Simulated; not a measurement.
**Run report: SiHCl$_{2}$F, nudged elastic band**

SiHCl$_{2}$F, computed with RKS PBE0-D4/cc-pVDZ.

It belongs to a series of runs on one base structure; here: band between the two ends. Figures and captions count atoms from 1; the log counts them from 0 in places.

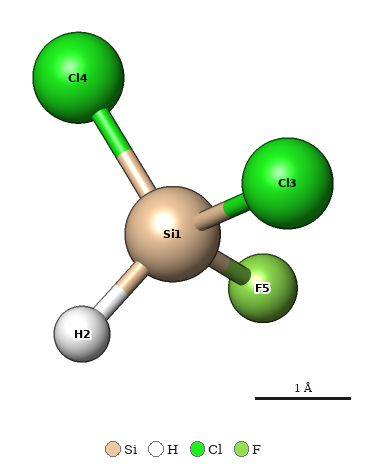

Fig. 1: The structure as given in the input (ball-and-stick view, seen at a tilt; atoms are numbered from 1 in the order of the input). Bond lengths as drawn: Cl–Si 2.05 Å, F–Si 1.63 Å and H–Si 1.48 Å.

### Results in brief

```json
{"quantity": "outcome", "value": "converged"}
{"quantity": "highest image above the start", "value": "2.860 eV"}
{"quantity": "highest image above the end", "value": "0.681 eV"}
{"quantity": "hardware", "value": "1 thread of Arm Neoverse V1, 24 GiB of memory available, shared host"}
{"quantity": "wall time", "value": "15 min"}
{"quantity": "peak memory", "value": "0.15 GiB"}
```

### Notes

Whether the highest image is a saddle point, and of what order, was not checked.

### The input
```yaml
crystal:
  periodic: [false, false, false]
  atoms:
    - { symbol: Si, position_ang: [0.187217, 0.032639, 0.261044] }
    - { symbol: H, position_ang: [-0.080991, -0.001632, 1.715055] }
    - { symbol: Cl, position_ang: [2.203441, 0.037045, -0.107367] }
    - { symbol: Cl, position_ang: [-0.687633, 1.672478, -0.602627] }
    - { symbol: F, position_ang: [-0.447033, -1.299829, -0.434506] }
basis:
  gaussian: { orbitals: cc-pVDZ }
hamiltonian:
  xc: pbe0
  dispersion: d4
neb:
  order_check: false
  images: 7
  f_tol: 0.05
  max_iterations: 60
  optimiser: fire
  climbing: immediate
  final_atoms:
    - { symbol: Si, position_ang: [-1.07430152, 0.20527546, 0.07288317] }
    - { symbol: H, position_ang: [1.76752927, -0.49227965, 1.99456983] }
    - { symbol: Cl, position_ang: [1.84767907, 0.26086599, 0.9446045] }
    - { symbol: Cl, position_ang: [-0.59157628, 1.64927411, -1.40199883] }
    - { symbol: F, position_ang: [-0.77432955, -1.18243493, -0.77845967] }
  initial_path:
    images:
      - { positions_ang: [[0.187217, 0.032639, 0.261044], [-0.080991, -0.001632, 1.715055], [2.203441, 0.037045, -0.107367], [-0.687633, 1.672478, -0.602627], [-0.447033, -1.299829, -0.434506]] }
      - { positions_ang: [[0.14046023, 0.02449666, 0.19570683], [0.1043715, -0.00113664, 1.66695736], [2.21857663, 0.02751489, 0.05732812], [-0.76594961, 1.68897496, -0.62993457], [-0.52245776, -1.29914887, -0.45845874]] }
      - { positions_ang: [[0.09370347, 0.01635433, 0.13036966], [0.28973401, -0.00064128, 1.61885971], [2.23371227, 0.01798478, 0.22202323], [-0.84426623, 1.70547192, -0.65724213], [-0.59788251, -1.29846874, -0.48241147]] }
      - { positions_ang: [[0.0469467, 0.00821199, 0.06503249], [0.47509651, -0.00014592, 1.57076207], [2.2488479, 0.00845467, 0.38671835], [-0.92258284, 1.72196888, -0.6845497], [-0.67330727, -1.29778861, -0.50636421]] }
      - { positions_ang: [[0.00018993, 6.965e-05, -0.00030468], [0.66045902, 0.00034943, 1.52266443], [2.26398354, -0.00107544, 0.55141346], [-1.00089945, 1.73846584, -0.71185726], [-0.74873203, -1.29710849, -0.53031695]] }
      - { positions_ang: [[-0.26843293, 0.0513711, 0.01799228], [0.93722658, -0.12280784, 1.64064078], [2.15990742, 0.06440992, 0.64971122], [-0.89856866, 1.71616791, -0.88439265], [-0.75513141, -1.2684401, -0.59235263]] }
      - { positions_ang: [[-0.5370558, 0.10267256, 0.03628924], [1.21399414, -0.24596511, 1.75861713], [2.05583131, 0.12989528, 0.74800898], [-0.79623787, 1.69386998, -1.05692805], [-0.76153079, -1.23977171, -0.65438831]] }
      - { positions_ang: [[-0.80567866, 0.15397401, 0.05458621], [1.49076171, -0.36912238, 1.87659348], [1.95175519, 0.19538064, 0.84630674], [-0.69390707, 1.67157205, -1.22946344], [-0.76793017, -1.21110332, -0.71642399]] }
      - { positions_ang: [[-1.07430152, 0.20527546, 0.07288317], [1.76752927, -0.49227965, 1.99456983], [1.84767907, 0.26086599, 0.9446045], [-0.59157628, 1.64927411, -1.40199883], [-0.77432955, -1.18243493, -0.77845967]] }
```

Run as:
```bash
dft run input.yaml --threads 1 --pin off --max-ram 2048MiB --backend cpu --events-out ev --progress --plain --runs-dir out
```

### The program's output
```
Engine: dft, aarch64-unknown-linux-gnu
Functional definition: PBE0
  parameter a = 0.25
  parameter kappa = 0.804
  parameter beta = 0.06672455060314922
  exchange = (1 - a)*pbe_x(kappa = kappa, mu = beta*pi^2/3) + a*exact_x
  correlation = pbe_c(beta = beta)
804 factors; integrals over basis functions are off by at most 4.5e-4 eV
mean field evaluation 1: about -35644.9816 eV, gradient 2.9e1 eV
mean field evaluation 2: about -35643.2203 eV, gradient 4.5e1 eV
mean field evaluation 4: about -35646.3926 eV, gradient 9.2e-1 eV
mean field evaluation 8: about -35646.4157 eV, gradient 7.4e-3 eV
mean field -35646.41572250 eV, -1309.9816157933 hartree, gradient 3.9e-5 eV, S^2 0.000000; 0 other end points of the search recorded, 0 dependent functions left out
the calculation of the forces begins
reference -35646.41574328 eV, -1309.9816165573 hartree; 29, 29 occupied and 44, 44 virtual orbitals, 804 factors
807 factors; integrals over basis functions are off by at most 6.6e-4 eV
mean field evaluation 16: about -35644.1670 eV, gradient 4.7e0 eV
mean field -35644.24305578 eV, -1309.9017717642 hartree, gradient 3.9e-5 eV, S^2 0.000000; 0 other end points of the search recorded, 0 dependent functions left out
[... from here on the field's lines of each further geometry are left out, up to the last ...]
NEB iter   1: max|band force component| = 6.330e0 eV/Å  barrier→ = 4.1198 eV  barrier← = 1.9409 eV  CI = image 5  Δτ_max = 0.0948 Å  (225 SCF iters)
NEB iter   2: max|band force component| = 2.982e0 eV/Å  barrier→ = 3.5081 eV  barrier← = 1.3292 eV  CI = image 5  Δτ_max = 0.1252 Å  (203 SCF iters)
NEB iter   3: max|band force component| = 2.573e0 eV/Å  barrier→ = 3.4149 eV  barrier← = 1.2359 eV  CI = image 5  Δτ_max = 0.0114 Å  (204 SCF iters)
NEB iter   4: max|band force component| = 2.343e0 eV/Å  barrier→ = 3.3463 eV  barrier← = 1.1674 eV  CI = image 5  Δτ_max = 0.0217 Å  (204 SCF iters)
NEB iter   5: max|band force component| = 1.820e0 eV/Å  barrier→ = 3.2339 eV  barrier← = 1.0550 eV  CI = image 5  Δτ_max = 0.0298 Å  (205 SCF iters)
NEB iter   6: max|band force component| = 1.075e0 eV/Å  barrier→ = 3.1259 eV  barrier← = 0.9470 eV  CI = image 5  Δτ_max = 0.0331 Å  (204 SCF iters)
NEB iter   7: max|band force component| = 1.466e0 eV/Å  barrier→ = 3.0742 eV  barrier← = 0.8953 eV  CI = image 5  Δτ_max = 0.0058 Å  (205 SCF iters)
NEB iter   8: max|band force component| = 1.237e0 eV/Å  barrier→ = 3.0577 eV  barrier← = 0.8788 eV  CI = image 5  Δτ_max = 0.0106 Å  (164 SCF iters)
NEB iter   9: max|band force component| = 9.440e-1 eV/Å  barrier→ = 3.0316 eV  barrier← = 0.8526 eV  CI = image 5  Δτ_max = 0.0140 Å  (202 SCF iters)
NEB iter  10: max|band force component| = 8.314e-1 eV/Å  barrier→ = 3.0035 eV  barrier← = 0.8246 eV  CI = image 5  Δτ_max = 0.0171 Å  (203 SCF iters)
NEB iter  11: max|band force component| = 6.923e-1 eV/Å  barrier→ = 2.9766 eV  barrier← = 0.7977 eV  CI = image 5  Δτ_max = 0.0033 Å  (200 SCF iters)
NEB iter  12: max|band force component| = 6.746e-1 eV/Å  barrier→ = 2.9700 eV  barrier← = 0.7911 eV  CI = image 5  Δτ_max = 0.0065 Å  (162 SCF iters)
NEB iter  13: max|band force component| = 6.382e-1 eV/Å  barrier→ = 2.9584 eV  barrier← = 0.7794 eV  CI = image 5  Δτ_max = 0.0097 Å  (171 SCF iters)
NEB iter  14: max|band force component| = 5.808e-1 eV/Å  barrier→ = 2.9443 eV  barrier← = 0.7654 eV  CI = image 5  Δτ_max = 0.0127 Å  (189 SCF iters)
NEB iter  15: max|band force component| = 6.050e-1 eV/Å  barrier→ = 2.9298 eV  barrier← = 0.7509 eV  CI = image 5  Δτ_max = 0.0153 Å  (189 SCF iters)
NEB iter  16: max|band force component| = 5.886e-1 eV/Å  barrier→ = 2.9158 eV  barrier← = 0.7369 eV  CI = image 5  Δτ_max = 0.0174 Å  (186 SCF iters)
NEB iter  17: max|band force component| = 4.534e-1 eV/Å  barrier→ = 2.9034 eV  barrier← = 0.7245 eV  CI = image 5  Δτ_max = 0.0211 Å  (190 SCF iters)
NEB iter  18: max|band force component| = 4.372e-1 eV/Å  barrier→ = 2.8947 eV  barrier← = 0.7158 eV  CI = image 5  Δτ_max = 0.0249 Å  (191 SCF iters)
NEB iter  19: max|band force component| = 3.997e-1 eV/Å  barrier→ = 2.8954 eV  barrier← = 0.7165 eV  CI = image 5  Δτ_max = 0.0024 Å  (198 SCF iters)
NEB iter  20: max|band force component| = 3.813e-1 eV/Å  barrier→ = 2.8954 eV  barrier← = 0.7165 eV  CI = image 5  Δτ_max = 0.0047 Å  (153 SCF iters)
NEB iter  21: max|band force component| = 3.618e-1 eV/Å  barrier→ = 2.8956 eV  barrier← = 0.7167 eV  CI = image 5  Δτ_max = 0.0068 Å  (162 SCF iters)
NEB iter  22: max|band force component| = 3.338e-1 eV/Å  barrier→ = 2.8958 eV  barrier← = 0.7168 eV  CI = image 5  Δτ_max = 0.0088 Å  (159 SCF iters)
NEB iter  23: max|band force component| = 2.985e-1 eV/Å  barrier→ = 2.8950 eV  barrier← = 0.7161 eV  CI = image 5  Δτ_max = 0.0108 Å  (162 SCF iters)
NEB iter  24: max|band force component| = 2.562e-1 eV/Å  barrier→ = 2.8925 eV  barrier← = 0.7136 eV  CI = image 5  Δτ_max = 0.0126 Å  (160 SCF iters)
NEB iter  25: max|band force component| = 2.305e-1 eV/Å  barrier→ = 2.8880 eV  barrier← = 0.7091 eV  CI = image 5  Δτ_max = 0.0160 Å  (171 SCF iters)
NEB iter  26: max|band force component| = 2.248e-1 eV/Å  barrier→ = 2.8811 eV  barrier← = 0.7022 eV  CI = image 5  Δτ_max = 0.0018 Å  (173 SCF iters)
NEB iter  27: max|band force component| = 2.063e-1 eV/Å  barrier→ = 2.8803 eV  barrier← = 0.7013 eV  CI = image 5  Δτ_max = 0.0035 Å  (144 SCF iters)
NEB iter  28: max|band force component| = 1.931e-1 eV/Å  barrier→ = 2.8788 eV  barrier← = 0.6999 eV  CI = image 5  Δτ_max = 0.0051 Å  (156 SCF iters)
NEB iter  29: max|band force component| = 1.895e-1 eV/Å  barrier→ = 2.8770 eV  barrier← = 0.6981 eV  CI = image 5  Δτ_max = 0.0064 Å  (158 SCF iters)
NEB iter  30: max|band force component| = 1.835e-1 eV/Å  barrier→ = 2.8750 eV  barrier← = 0.6961 eV  CI = image 5  Δτ_max = 0.0076 Å  (157 SCF iters)
NEB iter  31: max|band force component| = 1.740e-1 eV/Å  barrier→ = 2.8730 eV  barrier← = 0.6941 eV  CI = image 5  Δτ_max = 0.0087 Å  (159 SCF iters)
NEB iter  32: max|band force component| = 1.602e-1 eV/Å  barrier→ = 2.8712 eV  barrier← = 0.6922 eV  CI = image 5  Δτ_max = 0.0105 Å  (159 SCF iters)
NEB iter  33: max|band force component| = 1.476e-1 eV/Å  barrier→ = 2.8691 eV  barrier← = 0.6901 eV  CI = image 5  Δτ_max = 0.0012 Å  (165 SCF iters)
NEB iter  34: max|band force component| = 1.444e-1 eV/Å  barrier→ = 2.8686 eV  barrier← = 0.6897 eV  CI = image 5  Δτ_max = 0.0023 Å  (141 SCF iters)
NEB iter  35: max|band force component| = 1.374e-1 eV/Å  barrier→ = 2.8679 eV  barrier← = 0.6890 eV  CI = image 5  Δτ_max = 0.0034 Å  (153 SCF iters)
NEB iter  36: max|band force component| = 1.255e-1 eV/Å  barrier→ = 2.8669 eV  barrier← = 0.6880 eV  CI = image 5  Δτ_max = 0.0044 Å  (151 SCF iters)
NEB iter  37: max|band force component| = 1.079e-1 eV/Å  barrier→ = 2.8657 eV  barrier← = 0.6868 eV  CI = image 5  Δτ_max = 0.0052 Å  (155 SCF iters)
NEB iter  38: max|band force component| = 8.940e-2 eV/Å  barrier→ = 2.8645 eV  barrier← = 0.6855 eV  CI = image 5  Δτ_max = 0.0059 Å  (156 SCF iters)
NEB iter  39: max|band force component| = 1.019e-1 eV/Å  barrier→ = 2.8633 eV  barrier← = 0.6844 eV  CI = image 5  Δτ_max = 0.0073 Å  (156 SCF iters)
NEB iter  40: max|band force component| = 1.044e-1 eV/Å  barrier→ = 2.8621 eV  barrier← = 0.6832 eV  CI = image 5  Δτ_max = 0.0091 Å  (162 SCF iters)
NEB iter  41: max|band force component| = 9.361e-2 eV/Å  barrier→ = 2.8611 eV  barrier← = 0.6822 eV  CI = image 5  Δτ_max = 0.0109 Å  (161 SCF iters)
NEB iter  42: max|band force component| = 1.065e-1 eV/Å  barrier→ = 2.8603 eV  barrier← = 0.6814 eV  CI = image 5  Δτ_max = 0.0016 Å  (162 SCF iters)
NEB iter  43: max|band force component| = 7.852e-2 eV/Å  barrier→ = 2.8602 eV  barrier← = 0.6813 eV  CI = image 5  Δτ_max = 0.0029 Å  (137 SCF iters)
the calculation of the forces begins
reference -35644.19382283 eV, -1309.8999624867 hartree; 29, 29 occupied and 44, 44 virtual orbitals, 807 factors
806 factors; integrals over basis functions are off by at most 9.5e-4 eV
mean field evaluation 2048: about -35643.5353 eV, gradient 9.7e-2 eV
mean field -35643.55507536 eV, -1309.8764889499 hartree, gradient 1.2e-5 eV, S^2 0.000000; 1 other end points of the search recorded, 0 dependent functions left out
the calculation of the forces begins
reference -35643.55509630 eV, -1309.8764897198 hartree; 29, 29 occupied and 44, 44 virtual orbitals, 806 factors
NEB iter  44: max|band force component| = 4.931e-2 eV/Å  barrier→ = 2.8600 eV  barrier← = 0.6811 eV  CI = image 5  Δτ_max = 0.0000 Å  (321 SCF iters)
```

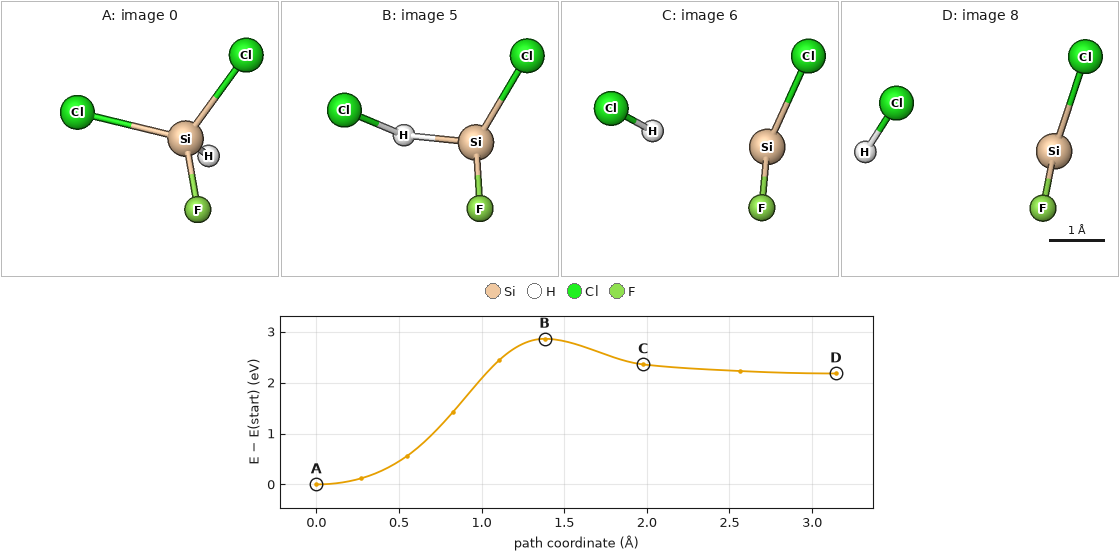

Fig. 2: Images of the last band (counted from 0; ball-and-stick, seen at a tilt) above the energy along the path; the line is a cubic interpolation that uses the forces. The highest image is number 5, 2.860 eV above the start and 0.681 eV above the end (the climbing image); the end lies 2.179 eV above the start. The path is 3.15 Å long. The band converged in 44 iterations.

```
Total energy: -35643.67575031 eV, -1309.8809236726 hartree
Atom 0 at    -0.376575     0.031888     0.333133 Å, force    -0.026825    -0.030670    -0.025405 eV/Å
Atom 1 at     0.795388    -0.024926     1.458447 Å, force     0.024304    -0.003134     0.043282 eV/Å
Atom 2 at     2.113508     0.026029     0.538443 Å, force    -0.021370     0.010844    -0.021970 eV/Å
Atom 3 at    -0.757992     1.673137    -0.857510 Å, force     0.015837     0.024743    -0.007277 eV/Å
Atom 4 at    -0.599328    -1.265427    -0.640913 Å, force     0.008054    -0.001783     0.011369 eV/Å
Dipole moment:    -0.265895     0.063394     0.273201 e Å
this run last wrote the band of iteration 44 to [file]
```

### The last band as extended XYZ (Å, eV, eV/Å)
```
5
Properties=species:S:1:pos:R:3:forces:R:3 image=0 energy=-35646.53578
Si    0.1872    0.0326    0.2610   -0.0085  -0.0280  -0.0211
H    -0.0810   -0.0016    1.7151   -0.0010   0.0000   0.0019
Cl    2.2034    0.0370   -0.1074   -0.0024   0.0040   0.0014
Cl   -0.6876    1.6725   -0.6026    0.0028   0.0013   0.0018
F    -0.4470   -1.2998   -0.4345    0.0091   0.0227   0.0160
5
Properties=species:S:1:pos:R:3:forces:R:3 image=1 energy=-35646.41640
Si    0.1533    0.0365    0.2413    0.2422  -0.0085   0.0167
H     0.1032   -0.0217    1.7128   -0.6758   0.0306   0.1002
Cl    2.1935    0.0401    0.0282    0.1216  -0.0013  -0.4793
Cl   -0.7459    1.6426   -0.6652    0.1278   0.0150   0.1841
F    -0.5291   -1.2568   -0.4856    0.1842  -0.0358   0.1782
5
Properties=species:S:1:pos:R:3:forces:R:3 image=2 energy=-35645.98326
Si    0.0820    0.0384    0.2377    0.9940  -0.0268  -0.2217
H     0.3082   -0.0425    1.6861   -1.6005   0.0195   0.5126
Cl    2.1579    0.0500    0.1555    0.2404   0.0210  -1.0498
Cl   -0.7838    1.6376   -0.7194    0.1415  -0.0686   0.3736
F    -0.5893   -1.2428   -0.5283    0.2247   0.0548   0.3853
5
Properties=species:S:1:pos:R:3:forces:R:3 image=3 energy=-35645.12103
Si   -0.0397    0.0364    0.2607    2.1268   0.0297  -0.6312
H     0.5080   -0.0482    1.6205   -2.2746  -0.0498   1.1779
Cl    2.1300    0.0530    0.2711    0.0439   0.0681  -1.4782
Cl   -0.8060    1.6500   -0.7531    0.0399  -0.1421   0.4558
F    -0.6174   -1.2505   -0.5676    0.0640   0.0941   0.4757
5
Properties=species:S:1:pos:R:3:forces:R:3 image=4 energy=-35644.09407
Si   -0.2016    0.0308    0.3067    1.7884   0.0615  -0.5128
H     0.6820   -0.0430    1.5305   -1.6939  -0.0652   1.0159
Cl    2.1255    0.0497    0.3750   -0.0285   0.0715  -1.1152
Cl   -0.8129    1.6639   -0.7775   -0.0193  -0.0854   0.3036
F    -0.6180   -1.2607   -0.6032   -0.0467   0.0178   0.3084
5
Properties=species:S:1:pos:R:3:forces:R:3 image=5 energy=-35643.67573
Si   -0.3766    0.0319    0.3331   -0.0268  -0.0307  -0.0254
H     0.7954   -0.0249    1.4584    0.0243  -0.0031   0.0433
Cl    2.1135    0.0260    0.5384   -0.0214   0.0108  -0.0220
Cl   -0.7580    1.6731   -0.8575    0.0158   0.0247  -0.0073
F    -0.5993   -1.2654   -0.6409    0.0081  -0.0018   0.0114
5
Properties=species:S:1:pos:R:3:forces:R:3 image=6 energy=-35644.17878
Si   -0.7359    0.0532    0.2795   -0.2848  -0.0175  -0.0213
H     1.1269   -0.0575    1.5611    0.2970   0.0022   0.0662
Cl    2.1860   -0.0005    0.7875    0.0280  -0.0077   0.1103
Cl   -0.7390    1.6784   -1.0470   -0.0119   0.0084  -0.0734
F    -0.6631   -1.2329   -0.7495   -0.0284   0.0147  -0.0818
5
Properties=species:S:1:pos:R:3:forces:R:3 image=7 energy=-35644.30841
Si   -0.8891    0.1327    0.1785   -0.0627   0.0069  -0.0339
H     1.4225   -0.2817    1.8743    0.1213  -0.0219   0.1111
Cl    2.0524    0.1104    0.8158   -0.0369  -0.0043  -0.0120
Cl   -0.6966    1.6775   -1.2488   -0.0136   0.0079  -0.0358
F    -0.7142   -1.1982   -0.7882   -0.0081   0.0113  -0.0293
5
Properties=species:S:1:pos:R:3:forces:R:3 image=8 energy=-35644.35686
Si   -1.0743    0.2053    0.0729   -0.0045  -0.0021   0.0183
H     1.7675   -0.4923    1.9946    0.0028   0.0123  -0.0292
Cl    1.8477    0.2609    0.9446   -0.0036  -0.0121   0.0296
Cl   -0.5916    1.6493   -1.4020    0.0040   0.0089  -0.0148
F    -0.7743   -1.1824   -0.7785    0.0012  -0.0070  -0.0039
```
